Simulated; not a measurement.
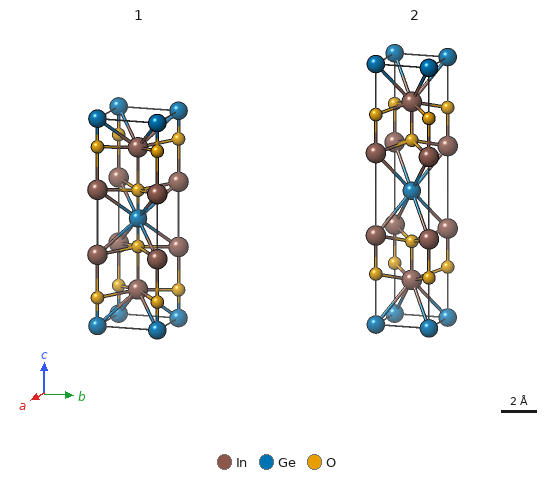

Two geometries of a crystal of In2GeO2 (a generated structure, set up in I4/mmm) (coarse preliminary run), drawn at one scale. One is the start of a relaxation, the other its converged end. A ball-and-stick model of the conventional cell (2 times the calculation's cell), seen slightly off an axis. Lengths and directions refer to the drawn axes.

All numbers below come from DFT PBE, scalar-relativistic, plane waves, PAW. Set-up: plane-wave cutoff 420 eV; k-point mesh 6 × 6 × 6; occupations gaussian; smearing width 0.1 eV; no spin polarisation; cell and atoms relaxed; force threshold 0.04 eV/Å; at most 70 steps.

**Which of the two is the end point?**

Structure 2 is the relaxed one. The largest moves relative to the cell, 0.89 Å, are those of O atoms. Largest moves by element: O 0.89 Å, In 0.02 Å. Ge stays in place. The drawn cell changes as follows: a = b 3.650 → 3.234 Å (−11.4 %), c 12.175 → 15.302 Å (+25.7 %); the volume changes by −1.3 %. Among the contacts that change: Ge–O 1.656 → 2.970 Å, In–O 2.520 → 2.261 Å, In–O 2.593 → 2.352 Å, Ge–In 3.212 → 3.330 Å. Bonds break, among them: Ge–O (1.66 → 2.97 Å). Bond angles that change, for instance: O–In–O 95.7° → 76.5°, In–O–In 84.3° → 103.5°, O–In–O 168.7° → 153.0°. The space group stays I4/mmm (No. 139). After 18 accepted moves (22 points after the start) the energy has fallen by 3.110 eV per cell of the calculation. The largest force component goes from 4.4 to 0.019 eV/Å. The pressure goes from 23.28 to 0.18 GPa. The line search rejected the trial step at point 6 of the run. The SCF was repeated 3 times at an unchanged geometry on a basis and grid sized afresh for the cell, which shifted the energy by 91.5 meV per cell of the calculation at most.

Run time: the PBE cell relaxation behind this (5 atoms in its input) took 4.2 min of wall time on one thread of Intel Xeon at 2.5 GHz (Skylake/Cascade Lake), with a peak memory of 0.43 GiB. The command was `dft run input.yaml --threads 1 --pin off --max-ram 2560MiB --backend cpu --events-out ev --progress --plain --runs-dir out`. The host was shared, and the program was a development build.
